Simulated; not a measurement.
# InBi (model cell, started as layered BN type): phonons and vibrational spectra, part 2 of 2

How does InBi (model cell, started as layered BN type) vibrate, and is this structure a minimum?

DFT LDA, scalar-relativistic, plane waves, PAW.

So far: Starting point; Bringing the structure to rest. The relaxed cell has a = 5.138, c = 6.135 Å (conventional setting).

The structure was built from a prototype and need not be the compound's stable phase.

### 3. Relaxing to small forces for the phonons

Phonons need a cell at rest on their own settings, so the relaxation is repeated with tight tolerances on forces and stress on the k mesh and occupations of the first response run.

input.yaml reads:

```yaml
crystal:
  lattice:
    - [5.1376839443, -3.0024e-06, 0.0]
    - [-2.568839372, 4.4493663135, 0.0]
    - [0.0, 0.0, 6.1350755582]
  atoms:
    - { symbol: In, position: [0.3333333333, 0.6666666667, 0.25] }
    - { symbol: In, position: [0.6666666667, 0.3333333333, 0.75] }
    - { symbol: Bi, position: [0.6666666667, 0.3333333333, 0.25] }
    - { symbol: Bi, position: [0.3333333333, 0.6666666667, 0.75] }
kpoints:
  mp_grid: { grid: [10, 10, 6] }
hamiltonian:
  xc: lda
scf:
  occupations: { method: methfessel_paxton, width: 0.15 }
output:
  forces: true
  stress: true
  eigenvalues: true
  write_density: true
  write_potential: true
  elf: true
  volumetric_format: npy
relax:
  adjacent_minimum: "off"
  f_tol: 0.001
  max_steps: 60
  cell: { stress_tol: 0.01 }
```

Command:

```bash
$ dft run input.yaml --threads 4 --pin off --max-ram 7168MiB --backend cpu --events-out ev --progress --plain --runs-dir out
```

Numbers of over 12 decimals in the logs are rounded to 6 here.

The program printed:

```text
[...]
Crystal: 4 atoms, lattice volume = 140.244 Å³
Basis set: ecut = 420 eV, 2739 PW (Γ)
Bands: 34, of which v1, the nominal top of the filled ones, is band 28 counted from 1 (27 counted from 0)
Symmetry: 24 space group operations
[...]
k-points: 56 of 600
[...]
--- Relaxed structure (3 steps of the walk, 3 accepted, 1 SCFs on fresh bases) ---
[...]
cell:  # Å, volume = 140.0678 Å³
    - [5.130185, -2.9980151762031608e-6, 0.0]
    - [-2.565090, 4.442872, 0.0]
    - [0.0, 0.0, 6.145277]
  atoms:
    - { symbol: In, position: [0.333333, 0.666667, 0.25] }
    - { symbol: In, position: [0.666667, 0.333333, 0.750000] }
    - { symbol: Bi, position: [0.666667, 0.333333, 0.25] }
    - { symbol: Bi, position: [0.333333, 0.666667, 0.750000] }
[key lines of the parts left out:]
SCF converged after 4 iterations
Free energy (F): -35085.372269 eV
Fermi energy:    7.649852 eV
P = ⅓ Tr σ = -0.0037 GPa (-0.037 kbar)
```

Run time: 16 s. Hardware: 4 threads of Arm Neoverse V2, shared host; peak memory 0.57 GiB.

Step by step:

```csv
step,energy less that of the first step (eV),largest force component (eV/Å),pressure (GPa),volume (Å³)
1,0.0000,0.0000,-0.04,140.24
2,-0.0003,0.0000,0.01,140.01
3,-0.0003,0.0000,0.00,140.07
4*,-0.0003,0.0000,0.00,140.07
```

Relaxation steps marked * repeat the geometry before them on a plane-wave basis chosen anew for their cell, so energy and pressure can jump there.

The run keeps the 24 symmetry operations that it works with, so distortions that break them were not tested.

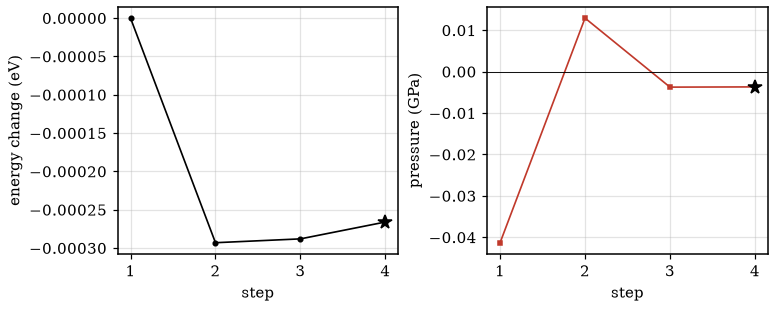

Energy and pressure along the relaxation. Stars mark steps on a basis chosen anew.

```csv
"conventional cell, symmetrised",before,after,change
a (Å),5.138,5.130,-0.1 %
b (Å),5.138,5.130,-0.1 %
c (Å),6.135,6.145,+0.2 %
volume (Å³/atom),35.06,35.02,-0.1 %
```

The relaxed structure:

```xyz
4
Lattice="5.1302 0.0000 0.0000 -2.5651 4.4429 0.0000 0.0000 0.0000 6.1453" Properties=species:S:1:pos:R:3 pbc="T T T"
In    0.0000    2.9619    1.5363
In    2.5651    1.4810    4.6090
Bi    2.5651    1.4810    1.5363
Bi    0.0000    2.9619    4.6090
```

Numbers from this step:

```yaml
pressure: -0.003679 GPa
volume_per_atom: 35.02 Å³
```

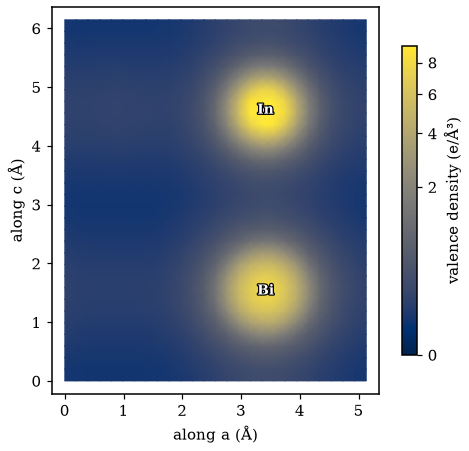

Valence density in the ac plane at fractional y = 0.333, with atoms of In and Bi within 0.2 Å of it. It is the smooth field of the valence electrons, not physical close to the nuclei. The colour scale is stretched toward low values.

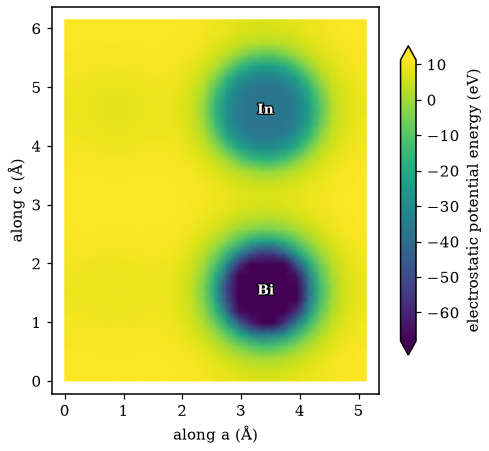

Electrostatic potential energy in the ac plane at fractional y = 0.333, with atoms of In and Bi within 0.2 Å of it. With pseudopotentials it is smooth inside the atoms' cores, unlike the true potential.

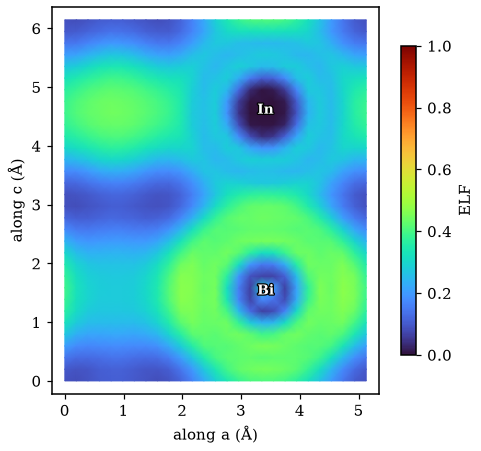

ELF in the ac plane at fractional y = 0.333, with atoms of In and Bi within 0.2 Å of it. It is the smooth field of the valence electrons, not physical close to the nuclei.

The forces vanish by symmetry and the pressure is -0.004 GPa, within the tolerances set. The cell now holds 35.02 Å³/atom.

### 4. Linear response at the zone centre

The zone centre comes first: it holds the modes that light can see, as far as symmetry allows. No field response is asked, since the mesh shows no gap.

input.yaml, the sections that differ from step 3:

```yaml
crystal:
  lattice:
    - [5.1301852764, -2.998e-06, 0.0]
    - [-2.5650900419, 4.4428722745, 0.0]
    - [0.0, 0.0, 6.1452766574]
  atoms:
    - { symbol: In, position: [0.3333333333, 0.6666666667, 0.25] }
    - { symbol: In, position: [0.6666666667, 0.3333333333, 0.75] }
    - { symbol: Bi, position: [0.6666666667, 0.3333333333, 0.25] }
    - { symbol: Bi, position: [0.3333333333, 0.6666666667, 0.75] }
output:
  eigenvalues: true
phonons:
  method: dfpt
# kpoints, hamiltonian, scf: as in step 3
# relax: removed
```

The program printed:

```text
[...]
Crystal: 4 atoms, lattice volume = 140.068 Å³
Basis set: ecut = 420 eV, 2739 PW (Γ), exchange–correlation on 72×72×96 points (8 copies of the dense FFT grid, shifted against one another)
Bands: 34, of which v1, the nominal top of the filled ones, is band 28 counted from 1 (27 counted from 0)
Symmetry: 24 space group operations
k-points: 172 of 600 (irreducible under 2 space group operations, time reversal used)
[...]
SCF iter   1: F=—  HF=-35085.382763 eV  |F-HF|=—  |Δ(HF+E_count)|=         —  Δρ=5.81e-3  dr2=3.08e-2  ethr=1.77e-3  ⟨swp⟩=6.3  Hψ=25060  notcnv=0
[...]
SCF iter   8: F=-35085.372270 eV  HF=-35085.372270 eV  |F-HF|=7.28e-12  |Δ(HF+E_count)|=  8.73e-11  S|Δr|=    0.00e0  Δρ=6.79e-8  dr2=7.30e-12  ethr=1.00e-12  ⟨swp⟩=10.3  Hψ=38799  notcnv=0
SCF 1 converged in 8 iterations: F = -35085.372270 eV  dr2 = 7.30e-12
[...]
DFPT response loops at Γ: preconditioner auto → Kerker (q_TF=auto, 2.342 Å⁻¹) (partly filled bands, converged f_vac=0.112); β = 1.00, the filter's whole step (`scf.mixing.beta` (0.50) is not read by the response loops under this deck's `scf.mixing.preconditioner`; to damp them name `kerker` or `kerker_dos`, under which they read `scf.mixing.beta`, and type it under 1.00, their step now; both keys bind the ground state too); Broyden in place of MSR1
SCF converged after 8 iterations
[...]
Free energy (F): -35085.372270 eV
[...]
Internal energy: -35085.372880 eV  (E = F + TS)
E sigma→0 (E₀):  -35085.372423 eV
Entropy (-TS):   0.000610 eV (0.153 meV/atom)
Fermi energy:    7.649851 eV
[...]
--- Band table (eV; the first three rows and the last of 172) ---
  k-point 0: bands = [... 24 lower, 5.6814, 5.6814, 5.9525, 7.6435, 7.7147, 7.7147, 9.8628, 9.8628, ... 2 higher]
  k-point 1: bands = [... 24 lower, 5.2436, 5.7914, 5.7914, 7.5522, 7.5522, 8.6388, 9.8855, 9.8855, ... 2 higher]
  k-point 2: bands = [... 24 lower, 6.1070, 6.1070, 6.3984, 7.1180, 7.1180, 10.0085, 10.0825, 10.0825, ... 2 higher]
  k-point 171: bands = [... 24 lower, 4.3210, 5.3374, 6.3538, 6.5735, 8.3200, 10.0791, 10.6052, 11.9803, ... 2 higher]
--- Phonons (Γ-DFPT): 4 representative perturbations + reference, on 172 of 600 k-points (Σ response iterations 12) ---
  k mesh reduced under 2 symmetry operations, with k and −k counted as one. Each operation leaves every solved perturbation unchanged. A smaller set is not used because it would not reduce the number of displacements times k-points to solve
  ASR residual: 5.638e-5 → 0.000e0 eV/Å²; symmetrization residual: 1.678e-4 eV/Å²
  ASR residual per site (eV/Å²): 5.64e-5 5.64e-5 8.95e-6 8.95e-6
  Γ frequencies (cm⁻¹): -13.22 -13.22 -13.12 0.00 0.00 0.00 100.45 110.02 127.92 127.92 130.54 130.54
  non-analytic LO–TO correction: not included (Born effective charges unavailable; polar crystals: no LO–TO splitting at Γ)
```

Elapsed: 100 s, on 4 threads; peak memory 2.9 GiB; 6.3 min of CPU time.

In the SCF lines HF is the Harris–Foulkes energy and dr2 the Hartree energy of the density residual, in eV; the loop may stop once dr2 is under the threshold and the program's other checks hold. Hψ counts applications of the Hamiltonian.

This step gave:

| Quantity | Value |
| --- | --- |
| sum-rule residual before enforcement | 5.64e-5 eV/Å² |
| point group | 6/mmm |
| highest optical mode at the zone centre (no LO-TO term) | 130.5 cm⁻¹ |
| lowest optical zone-centre mode | -13.22 cm⁻¹ |

Patterns of degenerate modes are one choice out of their space. Modes at Γ, with each element's share of the kinetic energy (negative means imaginary):

```csv
mode,frequency (cm⁻¹),symmetry,In %,Bi %
1,-13.2,E2g,39,61
2,-13.2,E2g,39,61
3,-13.1,B1g,41,59
4,0.0,acoustic,35,65
5,0.0,acoustic,35,65
6,0.0,acoustic,35,65
7,100.5,A2u,65,35
8,110.0,B1g,59,41
9,127.9,E1u,65,35
10,127.9,E1u,65,35
11,130.5,E2g,61,39
12,130.5,E2g,61,39
```

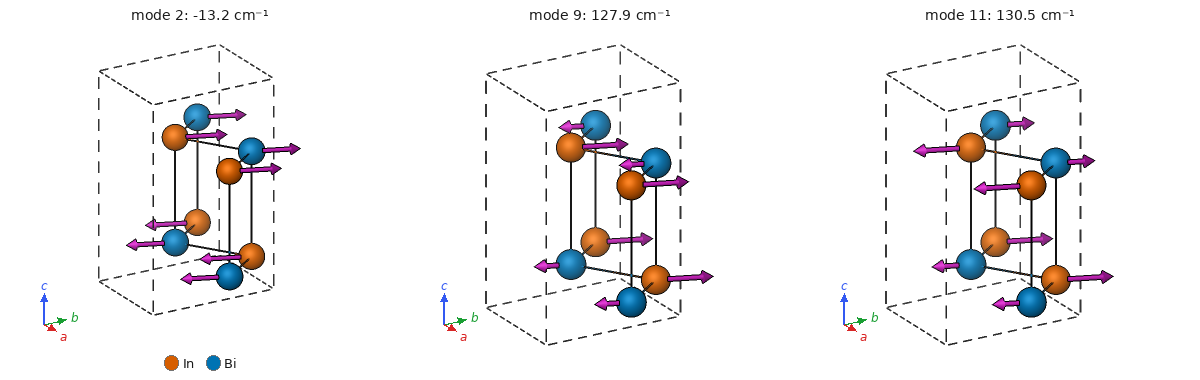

Displacement patterns of modes 2, 9 and 11 at Γ; arrows are exaggerated. 2×1×1 cells are drawn.

Before it was imposed, the acoustic sum rule was missed by 5.6e-5 eV/Å². Small misses are needed for a sound result but don't prove that mesh and cutoff are converged. The lowest optical mode is imaginary, 13.2i cm⁻¹, so the energy falls along it.

### 5. The dispersion

The mesh has a single point along some directions, so zone-edge points there are not solved. Linear response on a 2×2×1 q mesh gives force constants as far as a supercell of that size would.

Edit input.yaml of step 4 so:

```diff
@@ -20 +20,9 @@
   method: dfpt
+  qmesh: [2, 2, 1]
+  temperatures: { t_max: 1000, t_step: 50 }
+  qpath:
+    path:
+      - [[0.0, 0.0, 0.0], [0.5, 0.0, 0.0], [0.33333333, 0.33333333, 0.0], [0.0, 0.0, 0.0], [0.0, 0.0, 0.5], [0.5, 0.0, 0.5], [0.33333333, 0.33333333, 0.5], [0.0, 0.0, 0.5]]
+      - [[0.5, 0.0, 0.5], [0.5, 0.0, 0.0]]
+      - [[0.33333333, 0.33333333, 0.5], [0.33333333, 0.33333333, 0.0]]
+    npoints: 10
```

The program printed:

```text
[...]
Crystal: 4 atoms, lattice volume = 140.068 Å³
Basis set: ecut = 420 eV, 2739 PW (Γ), exchange–correlation on 72×72×96 points (8 copies of the dense FFT grid, shifted against one another)
Bands: 34, of which v1, the nominal top of the filled ones, is band 28 counted from 1 (27 counted from 0)
Symmetry: 24 space group operations
k-points: 56 of 600
[...]
SCF iter   1: F=—  HF=-35085.382744 eV  |F-HF|=—  |Δ(HF+E_count)|=         —  Δρ=5.81e-3  dr2=3.07e-2  ethr=1.77e-3  ⟨swp⟩=6.4  Hψ=8095  notcnv=0
[...]
SCF iter   8: F=-35085.372270 eV  HF=-35085.372270 eV  |F-HF|=7.28e-12  |Δ(HF+E_count)|=  8.00e-11  S|Δr|=    0.00e0  Δρ=6.70e-8  dr2=6.99e-12  ethr=1.00e-12  ⟨swp⟩=10.2  Hψ=12389  notcnv=0
SCF 1 converged in 8 iterations: F = -35085.372270 eV  dr2 = 6.99e-12
[...]
phonons: the bands overlap, so this run is a metal and interpolates without the dipole-dipole term. If the crystal is really an insulator or semiconductor, its LO-TO splitting is missing
NSCF: frozen V_eff on 56 k-points
[...]
DFPT response loops at q = (0, 0, 0) (fractional): preconditioner auto → Kerker (q_TF=auto, 2.342 Å⁻¹) (partly filled bands, converged f_vac=0.112); β = 1.00, the filter's whole step (`scf.mixing.beta` (0.50) is not read by the response loops under this deck's `scf.mixing.preconditioner`; to damp them name `kerker` or `kerker_dos`, under which they read `scf.mixing.beta`, and type it under 1.00, their step now; both keys bind the ground state too); Broyden in place of MSR1
[...]
SCF converged after 8 iterations
[...]
Free energy (F): -35085.372270 eV
[...]
Internal energy: -35085.372880 eV  (E = F + TS)
E sigma→0 (E₀):  -35085.372423 eV
Entropy (-TS):   0.000610 eV (0.153 meV/atom)
Fermi energy:    7.649851 eV
[...]
--- Band table (eV; the first three rows and the last of 56) ---
  k-point 0: bands = [... 24 lower, 5.6814, 5.6814, 5.9525, 7.6435, 7.7147, 7.7147, 9.8628, 9.8628, ... 2 higher]
  k-point 1: bands = [... 24 lower, 5.2436, 5.7914, 5.7914, 7.5522, 7.5522, 8.6388, 9.8855, 9.8855, ... 2 higher]
  k-point 2: bands = [... 24 lower, 6.1070, 6.1070, 6.3984, 7.1180, 7.1180, 10.0085, 10.0825, 10.0825, ... 2 higher]
  k-point 55: bands = [... 24 lower, 4.8947, 4.8947, 8.4523, 8.4523, 10.1735, 10.1735, 10.5087, 10.5087, ... 2 higher]
--- Phonons (Γ-DFPT): 4 representative perturbations + reference (Σ response iterations 12) ---
  ASR residual: 6.747e-5 → 0.000e0 eV/Å²; symmetrization residual: 4.177e-5 eV/Å²
  ASR residual per site (eV/Å²): 6.75e-5 6.75e-5 1.83e-5 1.83e-5
[...]
--- Phonons (arbitrary-q DFPT): 2 irreducible q on the 2×2×1 mesh ---
  q = [0.0000, 0.0000, 0.0000] (star 1, of the zone-centre solve; hermiticity 1.75e-5, symmetrization 1.17e-6): -13.22 -13.22 -13.12 -0.00 0.00 0.00 100.45 110.02 127.92 127.92 130.54 130.54
  q = [0.0000, -0.5000, 0.0000] (star 3, 6 solved perturbations in 1080 linear systems a pass and spin channel, the states on 208 of 600 k-point pairs; hermiticity 3.02e-5, symmetrization 6.36e-6): -16.45 6.54 19.71 23.81 67.82 76.54 98.44 102.02 104.43 106.90 118.72 124.16
  sum rule: each row above includes the acoustic sum rule's correction from the zone centre's row sums; it moved no ω² by more than (0.40 cm⁻¹)²
  mesh force constants: q→R imaginary residual 2.03e-17; ASR residual 6.747e-5 → 0.000e0 eV/Å²; symmetrization residual 6.217e-15 eV/Å²
  interpolated dispersion: 93 rows × 12 modes
  density of states and harmonic sums: on the 14×14×10 q-mesh, interpolated from the force constants of a 2×2×1 supercell (no non-analytic term)
  largest difference from the sums on the solved wave vectors: F 3.09e-1 eV, S 4.29e-4 and C_V 1.19e-4 eV/K
  zero-point energy: 0.053970 eV/cell   skipped modes (ω ≤ 0): 159, of them read as no rigid motion or as one in doubt: 156 (8.663e-1 modes/cell left out, lowest -16.89 cm⁻¹)   left out of the sums: 7.23e-2 of the cell's modes: C_V's classical limit lies that fraction below 3 k_B per atom; for a crystal, a wire or a layer, F and S can be off by more, and a phonons.interpolated_qmesh denser along its periods is the remedy for the sampling
```

It took 3.6 min on 4 threads; peak memory 2.7 GiB; 14 min of CPU time.

This step gave:

* sum-rule residual before enforcement: 6.75e-5 eV/Å²
* lowest mode on the q mesh (acoustic modes at Γ apart): -16.45 cm⁻¹
* highest frequency at a solved wavevector (no LO-TO term at Γ): 130.5 cm⁻¹

Frequencies (cm⁻¹) solved at each irreducible wavevector; negative means imaginary. Frequencies by wavevector, by row:

```csv
q in reciprocal lattice units,star,mode 1,mode 2,mode 3,mode 4,mode 10,mode 11,mode 12
0 0 0,1,-13.2,-13.2,-13.1,0,127.9,130.5,130.5
0 -0.5 0,3,-16.4,6.5,19.7,23.8,106.9,118.7,124.2
```

Symmetry leaves 2 wavevectors to solve. The lowest mode among them, the acoustic zeros apart, lies at q = (0, -0.5, 0) and is imaginary, 16.4i cm⁻¹, so the energy falls along it.

### 6. Isotope substitution

An isotope changes the mass and not the force constants, so no new electronic calculation is needed; the shifts show which modes move this element.

The same force constants with the mass of In changed from 114.818 to 112.904 u (phonopy, no LO-TO term). Both lists are sorted by frequency; levels can cross, so a row need not hold one and the same mode. Modes under 3 cm⁻¹ are left out. Isotope shifts, by row:

```csv
q,rank,natural mass (cm⁻¹),changed mass (cm⁻¹)
0 0 0,1,-13.22,-13.26
0 0 0,2,-13.22,-13.26
0 0 0,3,-13.12,-13.17
0 0 0,7,100.5,101
0 0 0,8,110,110.6
0 0 0,9,127.9,128.6
0 0 0,10,127.9,128.6
0 0 0,11,130.5,131.2
0 0 0,12,130.5,131.2
0 -0.5 0,1,-16.45,-16.51
0 -0.5 0,2,6.54,6.56
0 -0.5 0,3,19.71,19.78
0 -0.5 0,4,23.81,23.89
0 -0.5 0,5,67.82,67.82
0 -0.5 0,6,76.54,76.62
0 -0.5 0,7,98.44,99.27
0 -0.5 0,8,102,102.5
0 -0.5 0,9,104.4,105
0 -0.5 0,10,106.9,107.7
0 -0.5 0,11,118.7,119.3
0 -0.5 0,12,124.2,124.8
```

A mode of this element alone would shift by +0.84 %. The highest zone-centre frequency without the field goes from 130.5 to 131.2 cm⁻¹ (+0.5 %).

### 7. Results

```
space group after relaxation (within 0.01 Å)            : P6_3/mmc
volume per atom                                         : 35.0 Å³
electronic character                                    : no gap on this mesh
highest optical mode at the zone centre (no LO-TO term) : 131 cm⁻¹
lowest optical zone-centre mode                         : -13.2 cm⁻¹
lowest mode on the q mesh (acoustic modes at Γ apart)   : -16.4 cm⁻¹
imaginary modes on the 2×2×1 q mesh                     : yes
```

What this shows: Modes are clearly imaginary (beyond 10i cm⁻¹) at 2 of the 2 irreducible wavevectors, most at q = (0, -0.5, 0) (16.4i cm⁻¹), so this structure is not a minimum of the energy. The optical modes at Γ span -13 to 131 cm⁻¹ (negative means imaginary). The q mesh is too sparse to interpolate, so only the solved wavevectors are given. With no gap, or one that is small against the smearing, the frequencies hang on the k mesh and the smearing, most of all near Kohn anomalies. Spin-orbit coupling is left out, which can matter for the heavy elements here. A phonon run warned that its eigensolver left some bands unconverged in a pass. The starting cell was built on a prototype and not taken from a measurement, so the phase need not exist. These are harmonic frequencies at zero temperature: anharmonic shifts, linewidths and thermal expansion are left out.

[Logs are printed without paths, hosts, clocks, repeated set-up lines and the standing remarks that a program may print on its own settings, such as how far it seeks lower states.]

[Hosts, paths, dates, database ids (printed as entryN), source tags and the programs' standing remarks are cut or masked in the printed files.]
